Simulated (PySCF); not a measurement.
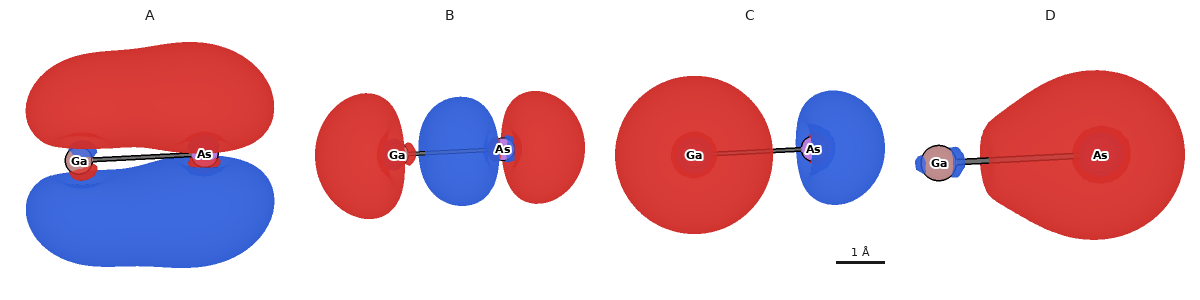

The picture shows: GaAs (triplet). Four frontier β-spin orbitals, each drawn at the value that holds 80 % of its norm (red and blue are the two phases), in no order; of a degenerate pair one member is drawn.

Method: PBE0/cc-pVDZ(-PP), non-relativistic Hamiltonian with scalar-relativistic core potentials where named, at a bond length of 2.585 Å in PySCF.

Label each orbital by symmetry, say whether it is occupied, and order them by energy.

Answer. Orbital D: σ, occupied in this spin, −14.50 eV; mainly on As (85 %).
Orbital C: σ, occupied in this spin, −9.83 eV; mainly on Ga (80 %).
Orbital B: σ, occupied in this spin, −5.21 eV; shared between the atoms (Ga 45 %, As 55 %).
Orbital A: π, empty in this spin, −3.05 eV; bonding, with no node between the atoms.
